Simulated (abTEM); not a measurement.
# Electron beams through AlFe along [110]

AlFe, cubic, space group Pm3̄m (No. 221), with a = 2.885 Å. A parallel beam of 300 keV electrons enters along [110]; the intensities behind ever thicker crystals come from a multislice simulation (abTEM), averaged over 3 snapshots of vibrating atoms. Each diffracted beam stands for itself alone; its equivalents by symmetry are as strong.

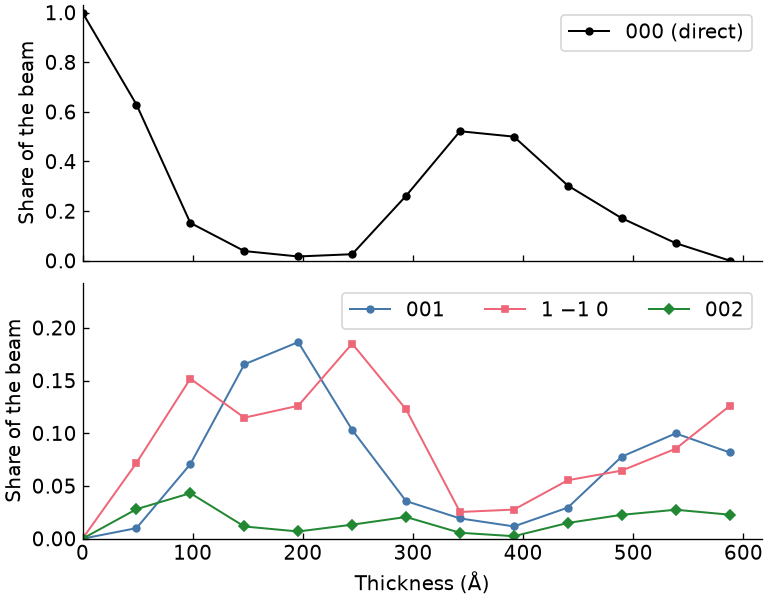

The direct beam falls to 2 % near 196 Å and is back at 52 % near 343 Å. Electrons scatter so strongly that those in the diffracted beams are scattered back again; in thick crystals intensity swings to and fro between the beams. The strongest diffracted beam, 001, reaches 18.6 % at 196 Å. The points lie 49 Å apart, so quicker swings would not show.

The run (abTEM, diffraction pattern, AlFe) took 61 s on 1 thread of Arm Neoverse V1, shared host.
